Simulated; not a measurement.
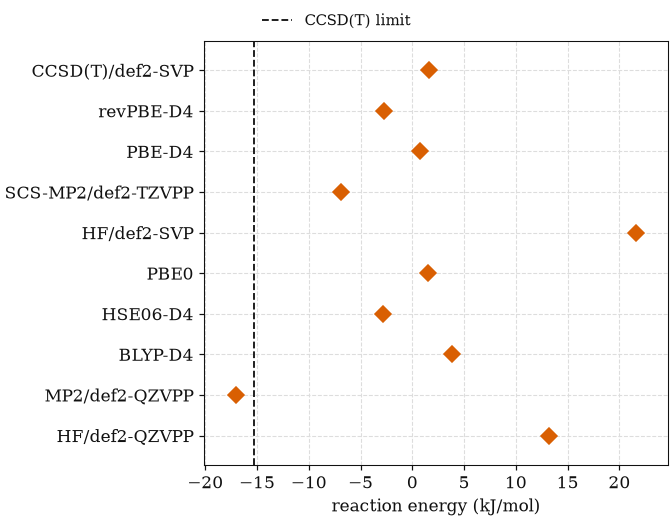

Electronic reaction energy of CHClF₂ (FC(F)Cl) + CHF₃ (FC(F)F) → C₂HClF₄ (FC(Cl)C(F)(F)F) + HF (F) (SMILES in brackets) at several levels (functionals in def2-TZVPP unless a basis is named), isolated molecules at PBE0-D4 triple-zeta geometries, minima by their frequencies, no zero-point or thermal terms. The line is frozen-core CCSD(T) at the basis limit (MP2 extrapolated from triple and quadruple zeta, plus CCSD(T) less MP2 in a smaller set). No dispersion term is added to PBE0. The distance of CCSD(T)/def2-SVP, SCS-MP2/def2-TZVPP, HF/def2-SVP and MP2/def2-QZVPP to the limit includes basis error. The limit lies 6.5 kJ/mol from CCSD(T)/def2-TZVPP, so the line itself is uncertain by a part of that.

What range do the values span, the line included?

From −17.0 kJ/mol (MP2/def2-QZVPP) to 21.6 kJ/mol (HF/def2-SVP).

Which level comes closest to the line (CCSD(T) limit), and which misses most?

Closest MP2/def2-QZVPP (−17.0 kJ/mol), against −15.3 kJ/mol; farthest HF/def2-SVP (21.6 kJ/mol).
